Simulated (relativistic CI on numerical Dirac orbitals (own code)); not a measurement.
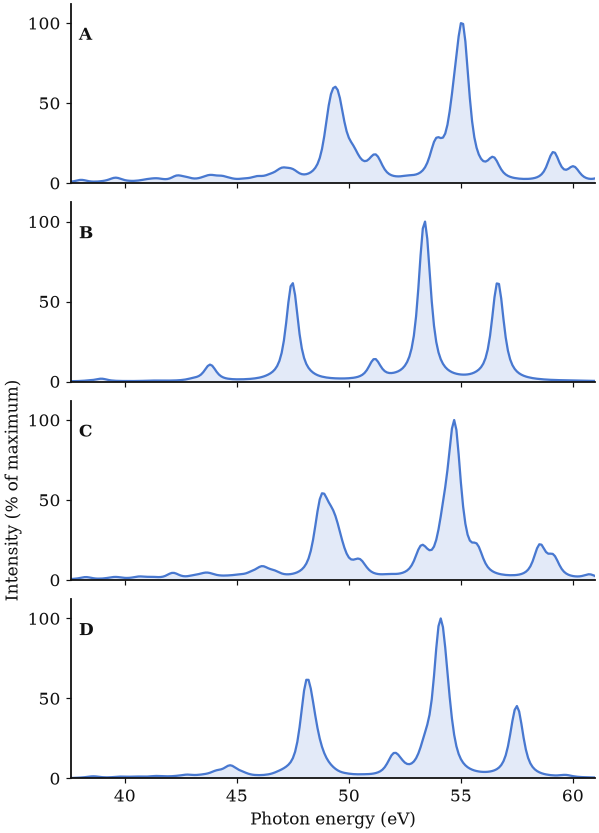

M₂,₃ X-ray absorption of V³⁺, [Ar] 3d², in 4 environments. Multiplet model: relativistic Dirac–Coulomb–Breit theory, one configuration a step, Slater integrals scaled by 0.9, 10 K, Voigt broadening (Lorentzian 0.48 eV, Gaussian 0.3 eV full widths), computed with a radial Dirac CI code.

(1) no crystal field (free ion)
(2) a field of Oh symmetry with 10Dq = 24,850 cm⁻¹
(3) a field of Oh symmetry with 10Dq = 9,300 cm⁻¹
(4) a field of Oh symmetry with 10Dq = 19,700 cm⁻¹

Which panel belongs to which field?

A is (2), maxima at 47.1 eV (10), 49.4 eV (60), 51.2 eV (18), 55.0 eV (100), 56.4 eV (16), 59.1 eV (19) and 60.0 eV (11); B is (1), maxima at 43.8 eV (11), 47.5 eV (61), 51.2 eV (14), 53.4 eV (100) and 56.6 eV (61); C is (4), maxima at 46.1 eV (9), 48.8 eV (54), 50.4 eV (13), 53.3 eV (22), 54.7 eV (100) and 58.5 eV (22); D is (3), maxima at 44.7 eV (8), 48.1 eV (62), 52.1 eV (16), 54.1 eV (100) and 57.5 eV (45) (heights in % of each maximum). The ground-state spin is S = 1.00 in all.

Limits of the model: free-ion energies, so absolute edge positions are off by a few eV from solids; core and valence shell share one n, so the strongest features autoionise and are far broader and can lie several eV off in experiment.
